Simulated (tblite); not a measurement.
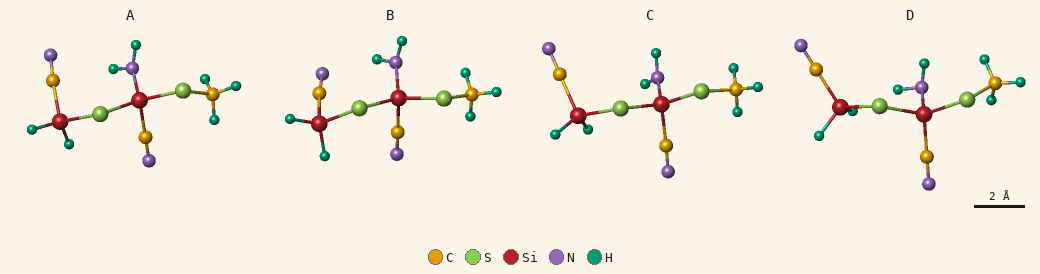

4 geometries from one relaxation of C$_{3}$H$_{7}$N$_{3}$S$_{2}$Si$_{2}$, in shuffled order. The picture is a ball-and-stick view, seen face on.

Level of theory: GFN2-xTB geometry optimisation, gas phase in tblite. 

### Order the frames from highest to lowest energy.

D, C, A, B. They are steps 0, 74, 124, 191, at +78.2 kJ/mol, +13.1 kJ/mol, +3.73 kJ/mol relative to the last. An N atom moves most after the best rigid fit: 2.71 Å. By element the largest moves are N 2.71 Å, H 2.28 Å, C 1.64 Å, Si 0.86 Å, S 0.36 Å. Among the contacts that change: N–Si 1.809 → 1.713 Å, C–Si 1.809 → 1.870 Å, S–Si 2.139 → 2.174 Å, C–H 1.119 → 1.085 Å. Among the angles between lasting bonds that change: Si–N–H 106.6° → 120.2°, Si–N–H 107.5° → 119.2°, N–Si–S 105.9° → 117.6°. Groups turn about S–Si by about 80°, S–Si by about 35°, S–Si by about 30°. The energy falls by 78.2 kJ/mol in 191 geometry steps.

Cost: the GFN2-xTB geometry optimisation behind this (17 atoms in its input) needed 2.3 s (wall time) on one thread of Arm Neoverse V2, with a peak memory of 0.18 GiB. The host was shared, so the time is rough.
